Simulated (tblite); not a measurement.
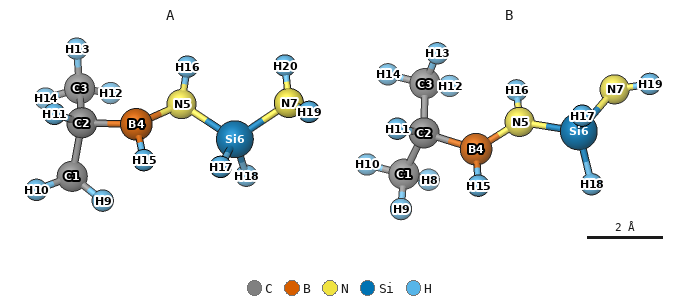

Two geometries of C$_{3}$H$_{13}$BN$_{2}$Si, drawn at one scale. One is the start of a relaxation, the other its converged end. Style: ball-and-stick. Shown at a tilt.

Level of theory: GFN2-xTB geometry optimisation, gas phase (tblite 0.8.0). 

Question: Which geometry has the lower energy?

Answer: Structure B is the relaxed one. The energy falls by 39.6 kcal/mol in 288 geometry steps. The atom that moves furthest after the best rigid fit is H17 (1.73 Å). Largest moves by element: H 1.73 Å, Si 0.74 Å, N 0.70 Å, B 0.67 Å, C 0.54 Å. Some distances before and after: B4–N5 1.517 → 1.391 Å, Si6–N7 1.769 → 1.726 Å, N5–Si6 1.780 → 1.741 Å, C2–C3 1.493 → 1.531 Å. Among the angles between lasting bonds that change: B4–N5–Si6 109.0° → 129.9°, N5–Si6–N7 114.2° → 102.8°, N7–Si6–H18 107.8° → 116.5°. Groups turn about C1–C2 by about 50°. Cost: 3.5 s on 1 thread of Arm Neoverse N1, on a shared host.
